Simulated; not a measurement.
# The crystal structure of AlGa₃N₄

AlGa₃N₄ in the orthorhombic space group Amm2, with a = 3.159 Å, b = 6.318 Å and c = 8.926 Å. Cell and atoms were relaxed with r²SCAN.

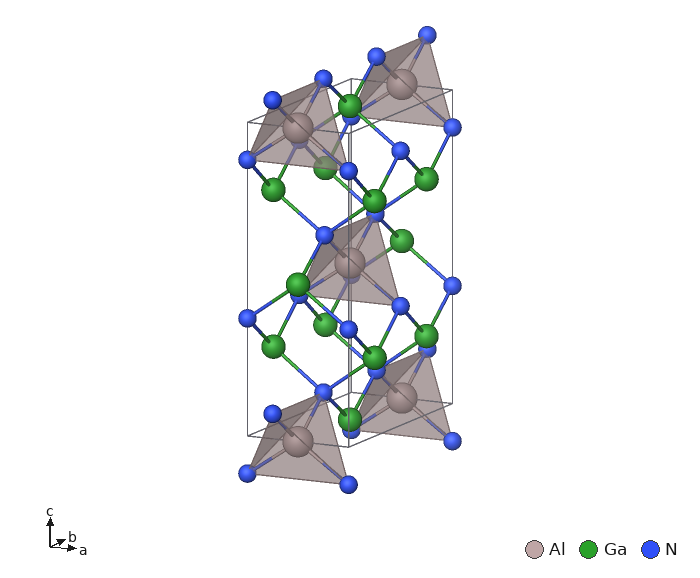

The Al atoms sit inside the shaded polyhedra. Thin lines mark the conventional cell. Atoms beyond the cell are drawn where they complete the neighbours of those inside.

Around each Al lie four N, at the corners of a tetrahedron, 1.89–1.91 Å away. Around each Ga lie four N, at the corners of a tetrahedron, 1.93–1.96 Å away. The AlN₄ tetrahedra share corners with one another. The GaN₄ tetrahedra share corners with one another. The bonds link all atoms into one three-dimensional net.

The conventional cell holds 2 formula units in 178.1 Å³, which makes a density of 5.45 g/cm³. This arrangement was built for the calculation; it isn't taken from a measured crystal.

Cost of the run (cell relaxation, r2SCAN, AlGa3N4, 8 atoms, k-mesh 6×4×4, cutoff 600 eV): 68 s of wall time on 4 threads of Intel Xeon at 2.50GHz (Skylake/Cascade Lake), shared host.
